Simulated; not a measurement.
**Molecular dynamics, with input and output: AlBNH₅ClOF (part 1 of 4)**

AlBNH₅ClOF, computed with RKS BHLYP/def2-SVP.

It belongs to a series of runs on one base structure; here: dynamics from the highest image of the converged band. Figures and captions count atoms from 1; the log counts them from 0 in places.

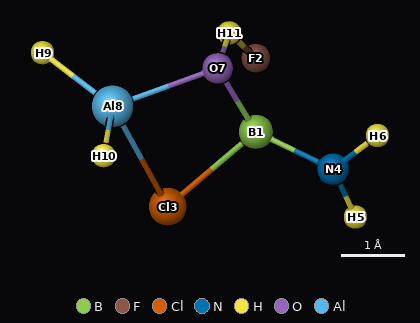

**Figure 1.** The starting structure (ball-and-stick view, seen at a tilt; atoms are numbered from 1 in the order of the input). Sticks mark near contacts.

**Input file**
```yaml
crystal:
  periodic: [false, false, false]
  atoms:
    - { symbol: B, position_ang: [-0.291213, 0.415046, 0.315411] }
    - { symbol: F, position_ang: [-1.161365, -0.539966, 1.465832] }
    - { symbol: Cl, position_ang: [1.536935, -0.043856, 0.676054] }
    - { symbol: "N", position_ang: [-0.70177, 0.286104, -1.013196] }
    - { symbol: H, position_ang: [-0.396299, -0.470668, -1.596516] }
    - { symbol: H, position_ang: [-1.573184, 0.698409, -1.2971] }
    - { symbol: O, position_ang: [-0.600764, 1.506263, 1.166151] }
    - { symbol: Al, position_ang: [0.996271, 2.069519, 1.83213] }
    - { symbol: H, position_ang: [1.13428, 1.836999, 3.374892] }
    - { symbol: H, position_ang: [1.683767, 3.21061, 1.012326] }
    - { symbol: H, position_ang: [-1.151459, 0.56384, 1.731818] }
basis:
  gaussian: { orbitals: def2-SVP }
hamiltonian:
  xc: { name: BHLYP }
md:
  timestep: 0.5
  n_steps: 200
  ensemble: nve
  temperature: 100.0
  initial_velocities: maxwell_boltzmann
  seed: 9848
```

Run as:
```bash
dft run input.yaml --threads 4 --pin off --max-ram 5120MiB --backend cpu --events-out ev --progress --plain --runs-dir out
```

**What the program printed**
```
Engine: dft, aarch64-unknown-linux-gnu
Functional definition: BHLYP
  parameter a = 0.5
  exchange = (1 - a)*b88_x + a*exact_x
  correlation = lyp_c
1224 factors; integrals over basis functions are off by at most 3.2e-4 eV
mean field evaluation 1: about -26115.0193 eV, gradient 5.8e1 eV
mean field evaluation 2: about -26115.0279 eV, gradient 5.8e1 eV
mean field evaluation 4: about -26120.9742 eV, gradient 2.6e0 eV
mean field evaluation 8: about -26121.0976 eV, gradient 2.1e-1 eV
mean field evaluation 16: about -26121.0977 eV, gradient 3.1e-5 eV
mean field -26121.09770117 eV, -959.9326350022 hartree, gradient 3.1e-5 eV, S^2 0.000000; 0 other end points of the search recorded, 0 dependent functions left out
the calculation of the forces begins
reference -26121.09788145 eV, -959.9326416273 hartree; 32, 32 occupied and 85, 85 virtual orbitals, 1224 factors
md step     0: t =     0.00 fs  T =   100.0 K  F+E_penalty+E_count = -26121.09770117 eV  E_kin = 0.116334 eV  conserved = -26120.98136717 eV  (27 SCF iters)
these checks for a lower state are left out or cut short: starts, cluster_reference, orbital_swaps, neighbouring_geometries, increment
1224 factors; integrals over basis functions are off by at most 3.1e-4 eV
mean field -26121.09611559 eV, -959.9325767332 hartree, gradient 1.6e-5 eV, S^2 0.000000; 0 other end points of the search recorded, 0 dependent functions left out
the calculation of the forces begins
reference -26121.09629580 eV, -959.9325833556 hartree; 32, 32 occupied and 85, 85 virtual orbitals, 1224 factors
md step     1: t =     0.50 fs  T =    98.7 K  F+E_penalty+E_count = -26121.09611559 eV  E_kin = 0.114770 eV  conserved = -26120.98134561 eV  (25 SCF iters)
[... from here on the SCF iterations and repeated set-up lines of each step are left out, up to the last step ...]
md step     2: t =     1.00 fs  T =    94.8 K  F+E_penalty+E_count = -26121.09156578 eV  E_kin = 0.110278 eV  conserved = -26120.98128777 eV  (25 SCF iters)
md step     3: t =     1.50 fs  T =    89.2 K  F+E_penalty+E_count = -26121.08495480 eV  E_kin = 0.103741 eV  conserved = -26120.98121378 eV  (25 SCF iters)
md step     4: t =     2.00 fs  T =    82.8 K  F+E_penalty+E_count = -26121.07744037 eV  E_kin = 0.096293 eV  conserved = -26120.98114748 eV  (26 SCF iters)
md step     5: t =     2.50 fs  T =    76.5 K  F+E_penalty+E_count = -26121.07006654 eV  E_kin = 0.088961 eV  conserved = -26120.98110581 eV  (26 SCF iters)
md step     6: t =     3.00 fs  T =    70.8 K  F+E_penalty+E_count = -26121.06350194 eV  E_kin = 0.082411 eV  conserved = -26120.98109123 eV  (26 SCF iters)
md step     7: t =     3.50 fs  T =    66.1 K  F+E_penalty+E_count = -26121.05799207 eV  E_kin = 0.076898 eV  conserved = -26120.98109410 eV  (26 SCF iters)
md step     8: t =     4.00 fs  T =    62.2 K  F+E_penalty+E_count = -26121.05350803 eV  E_kin = 0.072409 eV  conserved = -26120.98109922 eV  (25 SCF iters)
md step     9: t =     4.50 fs  T =    59.2 K  F+E_penalty+E_count = -26121.04997958 eV  E_kin = 0.068884 eV  conserved = -26120.98109552 eV  (26 SCF iters)
md step    10: t =     5.00 fs  T =    57.1 K  F+E_penalty+E_count = -26121.04746623 eV  E_kin = 0.066384 eV  conserved = -26120.98108200 eV  (26 SCF iters)
md step    11: t =     5.50 fs  T =    56.0 K  F+E_penalty+E_count = -26121.04617439 eV  E_kin = 0.065107 eV  conserved = -26120.98106752 eV  (26 SCF iters)
md step    12: t =     6.00 fs  T =    56.1 K  F+E_penalty+E_count = -26121.04632113 eV  E_kin = 0.065255 eV  conserved = -26120.98106564 eV  (26 SCF iters)
md step    13: t =     6.50 fs  T =    57.5 K  F+E_penalty+E_count = -26121.04792766 eV  E_kin = 0.066841 eV  conserved = -26120.98108637 eV  (25 SCF iters)
md step    14: t =     7.00 fs  T =    59.8 K  F+E_penalty+E_count = -26121.05066562 eV  E_kin = 0.069536 eV  conserved = -26120.98113009 eV  (25 SCF iters)
md step    15: t =     7.50 fs  T =    62.5 K  F+E_penalty+E_count = -26121.05385521 eV  E_kin = 0.072670 eV  conserved = -26120.98118519 eV  (25 SCF iters)
md step    16: t =     8.00 fs  T =    64.8 K  F+E_penalty+E_count = -26121.05664705 eV  E_kin = 0.075415 eV  conserved = -26120.98123230 eV  (26 SCF iters)
md step    17: t =     8.50 fs  T =    66.3 K  F+E_penalty+E_count = -26121.05832709 eV  E_kin = 0.077075 eV  conserved = -26120.98125193 eV  (26 SCF iters)
md step    18: t =     9.00 fs  T =    66.5 K  F+E_penalty+E_count = -26121.05862146 eV  E_kin = 0.077388 eV  conserved = -26120.98123371 eV  (26 SCF iters)
md step    19: t =     9.50 fs  T =    65.9 K  F+E_penalty+E_count = -26121.05786164 eV  E_kin = 0.076680 eV  conserved = -26120.98118174 eV  (33 SCF iters)
md step    20: t =    10.00 fs  T =    65.2 K  F+E_penalty+E_count = -26121.05692357 eV  E_kin = 0.075810 eV  conserved = -26120.98111363 eV  (28 SCF iters)
md step    21: t =    10.50 fs  T =    65.2 K  F+E_penalty+E_count = -26121.05695203 eV  E_kin = 0.075897 eV  conserved = -26120.98105475 eV  (33 SCF iters)
md step    22: t =    11.00 fs  T =    67.0 K  F+E_penalty+E_count = -26121.05897876 eV  E_kin = 0.077954 eV  conserved = -26120.98102473 eV  (33 SCF iters)
md step    23: t =    11.50 fs  T =    71.0 K  F+E_penalty+E_count = -26121.06361345 eV  E_kin = 0.082583 eV  conserved = -26120.98103024 eV  (33 SCF iters)
md step    24: t =    12.00 fs  T =    77.3 K  F+E_penalty+E_count = -26121.07094368 eV  E_kin = 0.089883 eV  conserved = -26120.98106095 eV  (33 SCF iters)
md step    25: t =    12.50 fs  T =    85.6 K  F+E_penalty+E_count = -26121.08068772 eV  E_kin = 0.099592 eV  conserved = -26120.98109537 eV  (33 SCF iters)
md step    26: t =    13.00 fs  T =    95.8 K  F+E_penalty+E_count = -26121.09251083 eV  E_kin = 0.111399 eV  conserved = -26120.98111193 eV  (33 SCF iters)
md step    27: t =    13.50 fs  T =   107.6 K  F+E_penalty+E_count = -26121.10633372 eV  E_kin = 0.125233 eV  conserved = -26120.98110102 eV  (33 SCF iters)
md step    28: t =    14.00 fs  T =   121.5 K  F+E_penalty+E_count = -26121.12245399 eV  E_kin = 0.141382 eV  conserved = -26120.98107243 eV  (33 SCF iters)
md step    29: t =    14.50 fs  T =   137.8 K  F+E_penalty+E_count = -26121.14137208 eV  E_kin = 0.160318 eV  conserved = -26120.98105427 eV  (33 SCF iters)
md step    30: t =    15.00 fs  T =   156.7 K  F+E_penalty+E_count = -26121.16335155 eV  E_kin = 0.182271 eV  conserved = -26120.98108072 eV  (33 SCF iters)
md step    31: t =    15.50 fs  T =   177.7 K  F+E_penalty+E_count = -26121.18791467 eV  E_kin = 0.206744 eV  conserved = -26120.98117067 eV  (33 SCF iters)
md step    32: t =    16.00 fs  T =   199.7 K  F+E_penalty+E_count = -26121.21358965 eV  E_kin = 0.232279 eV  conserved = -26120.98131033 eV  (33 SCF iters)
md step    33: t =    16.50 fs  T =   220.7 K  F+E_penalty+E_count = -26121.23815755 eV  E_kin = 0.256704 eV  conserved = -26120.98145371 eV  (33 SCF iters)
md step    34: t =    17.00 fs  T =   238.8 K  F+E_penalty+E_count = -26121.25938166 eV  E_kin = 0.277839 eV  conserved = -26120.98154232 eV  (33 SCF iters)
md step    35: t =    17.50 fs  T =   253.0 K  F+E_penalty+E_count = -26121.27590599 eV  E_kin = 0.294371 eV  conserved = -26120.98153484 eV  (33 SCF iters)
md step    36: t =    18.00 fs  T =   263.4 K  F+E_penalty+E_count = -26121.28788168 eV  E_kin = 0.306454 eV  conserved = -26120.98142809 eV  (33 SCF iters)
md step    37: t =    18.50 fs  T =   271.4 K  F+E_penalty+E_count = -26121.29700967 eV  E_kin = 0.315751 eV  conserved = -26120.98125854 eV  (28 SCF iters)
md step    38: t =    19.00 fs  T =   279.3 K  F+E_penalty+E_count = -26121.30596431 eV  E_kin = 0.324876 eV  conserved = -26120.98108868 eV  (33 SCF iters)
md step    39: t =    19.50 fs  T =   289.2 K  F+E_penalty+E_count = -26121.31741405 eV  E_kin = 0.336431 eV  conserved = -26120.98098344 eV  (33 SCF iters)
md step    40: t =    20.00 fs  T =   302.6 K  F+E_penalty+E_count = -26121.33300127 eV  E_kin = 0.352013 eV  conserved = -26120.98098782 eV  (32 SCF iters)
md step    41: t =    20.50 fs  T =   319.4 K  F+E_penalty+E_count = -26121.35264757 eV  E_kin = 0.371539 eV  conserved = -26120.98110837 eV  (32 SCF iters)
md step    42: t =    21.00 fs  T =   338.0 K  F+E_penalty+E_count = -26121.37446920 eV  E_kin = 0.393165 eV  conserved = -26120.98130450 eV  (32 SCF iters)
md step    43: t =    21.50 fs  T =   355.8 K  F+E_penalty+E_count = -26121.39543719 eV  E_kin = 0.413945 eV  conserved = -26120.98149232 eV  (32 SCF iters)
md step    44: t =    22.00 fs  T =   370.6 K  F+E_penalty+E_count = -26121.41269994 eV  E_kin = 0.431131 eV  conserved = -26120.98156903 eV  (33 SCF iters)
md step    45: t =    22.50 fs  T =   381.4 K  F+E_penalty+E_count = -26121.42515360 eV  E_kin = 0.443688 eV  conserved = -26120.98146584 eV  (33 SCF iters)
md step    46: t =    23.00 fs  T =   389.6 K  F+E_penalty+E_count = -26121.43443074 eV  E_kin = 0.453217 eV  conserved = -26120.98121423 eV  (33 SCF iters)
md step    47: t =    23.50 fs  T =   398.3 K  F+E_penalty+E_count = -26121.44434479 eV  E_kin = 0.463379 eV  conserved = -26120.98096570 eV  (33 SCF iters)
md step    48: t =    24.00 fs  T =   410.6 K  F+E_penalty+E_count = -26121.45859430 eV  E_kin = 0.477693 eV  conserved = -26120.98090130 eV  (33 SCF iters)
md step    49: t =    24.50 fs  T =   427.2 K  F+E_penalty+E_count = -26121.47810642 eV  E_kin = 0.497027 eV  conserved = -26120.98107948 eV  (33 SCF iters)
md step    50: t =    25.00 fs  T =   446.0 K  F+E_penalty+E_count = -26121.50020021 eV  E_kin = 0.518822 eV  conserved = -26120.98137776 eV  (33 SCF iters)
md step    51: t =    25.50 fs  T =   463.1 K  F+E_penalty+E_count = -26121.52038853 eV  E_kin = 0.538791 eV  conserved = -26120.98159777 eV  (33 SCF iters)
md step    52: t =    26.00 fs  T =   476.0 K  F+E_penalty+E_count = -26121.53533054 eV  E_kin = 0.553714 eV  conserved = -26120.98161665 eV  (33 SCF iters)
md step    53: t =    26.50 fs  T =   484.2 K  F+E_penalty+E_count = -26121.54472504 eV  E_kin = 0.563278 eV  conserved = -26120.98144734 eV  (33 SCF iters)
md step    54: t =    27.00 fs  T =   490.0 K  F+E_penalty+E_count = -26121.55118343 eV  E_kin = 0.569988 eV  conserved = -26120.98119502 eV  (33 SCF iters)
md step    55: t =    27.50 fs  T =   496.5 K  F+E_penalty+E_count = -26121.55863072 eV  E_kin = 0.577643 eV  conserved = -26120.98098740 eV  (28 SCF iters)
md step    56: t =    28.00 fs  T =   506.6 K  F+E_penalty+E_count = -26121.57031036 eV  E_kin = 0.589391 eV  conserved = -26120.98091938 eV  (24 SCF iters)
md step    57: t =    28.50 fs  T =   521.1 K  F+E_penalty+E_count = -26121.58727293 eV  E_kin = 0.606247 eV  conserved = -26120.98102566 eV  (25 SCF iters)
md step    58: t =    29.00 fs  T =   538.6 K  F+E_penalty+E_count = -26121.60784210 eV  E_kin = 0.626576 eV  conserved = -26120.98126644 eV  (25 SCF iters)
md step    59: t =    29.50 fs  T =   555.9 K  F+E_penalty+E_count = -26121.62827172 eV  E_kin = 0.646739 eV  conserved = -26120.98153282 eV  (33 SCF iters)
md step    60: t =    30.00 fs  T =   569.7 K  F+E_penalty+E_count = -26121.64448998 eV  E_kin = 0.662810 eV  conserved = -26120.98167949 eV  (33 SCF iters)
md step    61: t =    30.50 fs  T =   578.3 K  F+E_penalty+E_count = -26121.65435029 eV  E_kin = 0.672751 eV  conserved = -26120.98159954 eV  (33 SCF iters)
md step    62: t =    31.00 fs  T =   582.7 K  F+E_penalty+E_count = -26121.65919566 eV  E_kin = 0.677877 eV  conserved = -26120.98131911 eV  (33 SCF iters)
md step    63: t =    31.50 fs  T =   586.5 K  F+E_penalty+E_count = -26121.66335860 eV  E_kin = 0.682335 eV  conserved = -26120.98102378 eV  (25 SCF iters)
md step    64: t =    32.00 fs  T =   593.4 K  F+E_penalty+E_count = -26121.67131676 eV  E_kin = 0.690379 eV  conserved = -26120.98093765 eV  (25 SCF iters)
md step    65: t =    32.50 fs  T =   604.5 K  F+E_penalty+E_count = -26121.68436088 eV  E_kin = 0.703232 eV  conserved = -26120.98112877 eV  (25 SCF iters)
md step    66: t =    33.00 fs  T =   617.3 K  F+E_penalty+E_count = -26121.69959208 eV  E_kin = 0.718145 eV  conserved = -26120.98144702 eV  (25 SCF iters)
md step    67: t =    33.50 fs  T =   627.9 K  F+E_penalty+E_count = -26121.71212155 eV  E_kin = 0.730453 eV  conserved = -26120.98166905 eV  (33 SCF iters)
md step    68: t =    34.00 fs  T =   633.3 K  F+E_penalty+E_count = -26121.71842990 eV  E_kin = 0.736756 eV  conserved = -26120.98167397 eV  (33 SCF iters)
md step    69: t =    34.50 fs  T =   633.3 K  F+E_penalty+E_count = -26121.71828716 eV  E_kin = 0.736796 eV  conserved = -26120.98149100 eV  (33 SCF iters)
md step    70: t =    35.00 fs  T =   630.2 K  F+E_penalty+E_count = -26121.71441060 eV  E_kin = 0.733174 eV  conserved = -26120.98123617 eV  (25 SCF iters)
md step    71: t =    35.50 fs  T =   627.2 K  F+E_penalty+E_count = -26121.71071300 eV  E_kin = 0.729679 eV  conserved = -26120.98103350 eV  (25 SCF iters)
md step    72: t =    36.00 fs  T =   627.0 K  F+E_penalty+E_count = -26121.71034190 eV  E_kin = 0.729373 eV  conserved = -26120.98096921 eV  (25 SCF iters)
md step    73: t =    36.50 fs  T =   630.3 K  F+E_penalty+E_count = -26121.71429230 eV  E_kin = 0.733222 eV  conserved = -26120.98107016 eV  (25 SCF iters)
md step    74: t =    37.00 fs  T =   635.8 K  F+E_penalty+E_count = -26121.72098517 eV  E_kin = 0.739692 eV  conserved = -26120.98129281 eV  (25 SCF iters)
md step    75: t =    37.50 fs  T =   640.8 K  F+E_penalty+E_count = -26121.72699601 eV  E_kin = 0.745472 eV  conserved = -26120.98152396 eV  (25 SCF iters)
md step    76: t =    38.00 fs  T =   642.3 K  F+E_penalty+E_count = -26121.72885423 eV  E_kin = 0.747235 eV  conserved = -26120.98161878 eV  (28 SCF iters)
md step    77: t =    38.50 fs  T =   639.3 K  F+E_penalty+E_count = -26121.72525384 eV  E_kin = 0.743765 eV  conserved = -26120.98148863 eV  (25 SCF iters)
md step    78: t =    39.00 fs  T =   633.6 K  F+E_penalty+E_count = -26121.71831291 eV  E_kin = 0.737117 eV  conserved = -26120.98119587 eV  (25 SCF iters)
md step    79: t =    39.50 fs  T =   628.9 K  F+E_penalty+E_count = -26121.71253014 eV  E_kin = 0.731581 eV  conserved = -26120.98094911 eV  (25 SCF iters)
md step    80: t =    40.00 fs  T =   628.1 K  F+E_penalty+E_count = -26121.71163713 eV  E_kin = 0.730695 eV  conserved = -26120.98094184 eV  (25 SCF iters)
md step    81: t =    40.50 fs  T =   631.4 K  F+E_penalty+E_count = -26121.71574830 eV  E_kin = 0.734577 eV  conserved = -26120.98117170 eV  (25 SCF iters)
md step    82: t =    41.00 fs  T =   636.0 K  F+E_penalty+E_count = -26121.72138374 eV  E_kin = 0.739934 eV  conserved = -26120.98145019 eV  (25 SCF iters)
md step    83: t =    41.50 fs  T =   638.4 K  F+E_penalty+E_count = -26121.72424432 eV  E_kin = 0.742661 eV  conserved = -26120.98158330 eV  (25 SCF iters)
md step    84: t =    42.00 fs  T =   636.7 K  F+E_penalty+E_count = -26121.72215767 eV  E_kin = 0.740645 eV  conserved = -26120.98151316 eV  (25 SCF iters)
md step    85: t =    42.50 fs  T =   631.6 K  F+E_penalty+E_count = -26121.71606506 eV  E_kin = 0.734753 eV  conserved = -26120.98131166 eV  (25 SCF iters)
md step    86: t =    43.00 fs  T =   625.7 K  F+E_penalty+E_count = -26121.70900983 eV  E_kin = 0.727912 eV  conserved = -26120.98109738 eV  (25 SCF iters)
md step    87: t =    43.50 fs  T =   621.8 K  F+E_penalty+E_count = -26121.70431457 eV  E_kin = 0.723347 eV  conserved = -26120.98096742 eV  (25 SCF iters)
md step    88: t =    44.00 fs  T =   621.5 K  F+E_penalty+E_count = -26121.70401429 eV  E_kin = 0.723042 eV  conserved = -26120.98097208 eV  (25 SCF iters)
md step    89: t =    44.50 fs  T =   624.9 K  F+E_penalty+E_count = -26121.70803330 eV  E_kin = 0.726926 eV  conserved = -26120.98110734 eV  (25 SCF iters)
md step    90: t =    45.00 fs  T =   630.0 K  F+E_penalty+E_count = -26121.71425884 eV  E_kin = 0.732947 eV  conserved = -26120.98131198 eV  (25 SCF iters)
md step    91: t =    45.50 fs  T =   634.4 K  F+E_penalty+E_count = -26121.71954396 eV  E_kin = 0.738068 eV  conserved = -26120.98147581 eV  (25 SCF iters)
md step    92: t =    46.00 fs  T =   636.1 K  F+E_penalty+E_count = -26121.72144835 eV  E_kin = 0.739966 eV  conserved = -26120.98148263 eV  (25 SCF iters)
md step    93: t =    46.50 fs  T =   635.0 K  F+E_penalty+E_count = -26121.71997286 eV  E_kin = 0.738674 eV  conserved = -26120.98129892 eV  (25 SCF iters)
md step    94: t =    47.00 fs  T =   633.5 K  F+E_penalty+E_count = -26121.71796894 eV  E_kin = 0.736928 eV  conserved = -26120.98104112 eV  (25 SCF iters)
md step    95: t =    47.50 fs  T =   634.7 K  F+E_penalty+E_count = -26121.71931814 eV  E_kin = 0.738401 eV  conserved = -26120.98091747 eV  (25 SCF iters)
md step    96: t =    48.00 fs  T =   640.2 K  F+E_penalty+E_count = -26121.72584363 eV  E_kin = 0.744798 eV  conserved = -26120.98104514 eV  (25 SCF iters)
md step    97: t =    48.50 fs  T =   648.4 K  F+E_penalty+E_count = -26121.73561570 eV  E_kin = 0.754287 eV  conserved = -26120.98132892 eV  (25 SCF iters)
md step    98: t =    49.00 fs  T =   655.7 K  F+E_penalty+E_count = -26121.74434209 eV  E_kin = 0.762787 eV  conserved = -26120.98155548 eV  (25 SCF iters)
md step    99: t =    49.50 fs  T =   659.3 K  F+E_penalty+E_count = -26121.74852390 eV  E_kin = 0.766940 eV  conserved = -26120.98158429 eV  (28 SCF iters)
md step   100: t =    50.00 fs  T =   658.6 K  F+E_penalty+E_count = -26121.74762833 eV  E_kin = 0.766199 eV  conserved = -26120.98142950 eV  (25 SCF iters)
md step   101: t =    50.50 fs  T =   655.7 K  F+E_penalty+E_count = -26121.74397075 eV  E_kin = 0.762766 eV  conserved = -26120.98120504 eV  (25 SCF iters)
md step   102: t =    51.00 fs  T =   653.3 K  F+E_penalty+E_count = -26121.74101819 eV  E_kin = 0.759986 eV  conserved = -26120.98103193 eV  (25 SCF iters)
md step   103: t =    51.50 fs  T =   653.7 K  F+E_penalty+E_count = -26121.74149099 eV  E_kin = 0.760507 eV  conserved = -26120.98098381 eV  (25 SCF iters)
md step   104: t =    52.00 fs  T =   657.7 K  F+E_penalty+E_count = -26121.74615934 eV  E_kin = 0.765085 eV  conserved = -26120.98107427 eV  (25 SCF iters)
md step   105: t =    52.50 fs  T =   663.9 K  F+E_penalty+E_count = -26121.75360729 eV  E_kin = 0.772347 eV  conserved = -26120.98126014 eV  (25 SCF iters)
md step   106: t =    53.00 fs  T =   670.0 K  F+E_penalty+E_count = -26121.76092955 eV  E_kin = 0.779479 eV  conserved = -26120.98145068 eV  (25 SCF iters)
md step   107: t =    53.50 fs  T =   673.6 K  F+E_penalty+E_count = -26121.76519046 eV  E_kin = 0.783659 eV  conserved = -26120.98153137 eV  (33 SCF iters)
```

Time and hardware: the BHLYP/def2-SVP dynamics run behind this (11 atoms in its input) took 5.4 min on 4 threads of Arm Neoverse V2, with a peak memory of 0.29 GiB. The host was shared with other jobs. The program was a development build.
